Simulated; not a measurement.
# Counting the atoms in a cell of Cd₄TeSe₃

Cd₄TeSe₃, cubic, space group P4̄3m (No. 215), a = 6.109 Å. This is the relaxed structure, by LDA.

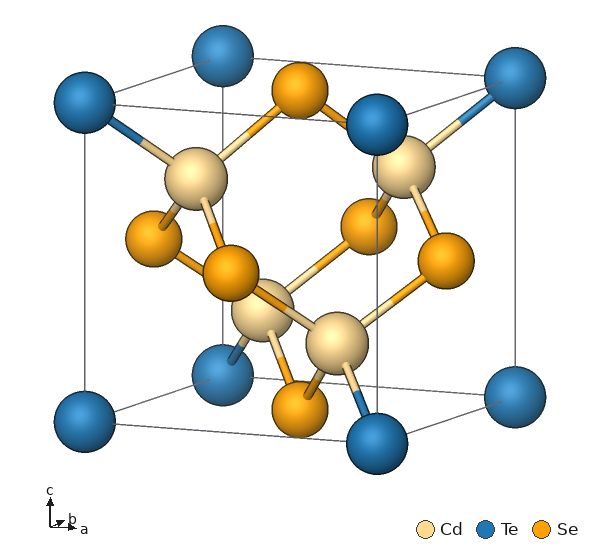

The picture shows more atoms than one cell owns: a corner is shared by eight cells, an edge by four and a face by two. That gives:

| element | place | drawn | share of each | atoms |
| --- | --- | --- | --- | --- |
| Cd | inside | 4 | 1 | 4 |
| Te | at a corner | 8 | 1/8 | 1 |
| Se | on a face | 6 | 1/2 | 3 |

So the cell holds 4 Cd, 1 Te and 3 Se, which is one formula unit of Cd₄TeSe₃.

Its volume is 227.95 Å³ and the atoms in it weigh 814.17 u, so the density is 814.17 × 1.6605 / 227.95 = 5.93 g/cm³.

This arrangement was built for the calculation; it isn't taken from a measured crystal.

Run time: 31 s on 8 threads of Arm Neoverse V2, shared host (cell relaxation, LDA, Cd4TeSe3, 8 atoms, k-mesh 6×6×6, cutoff 420 eV).
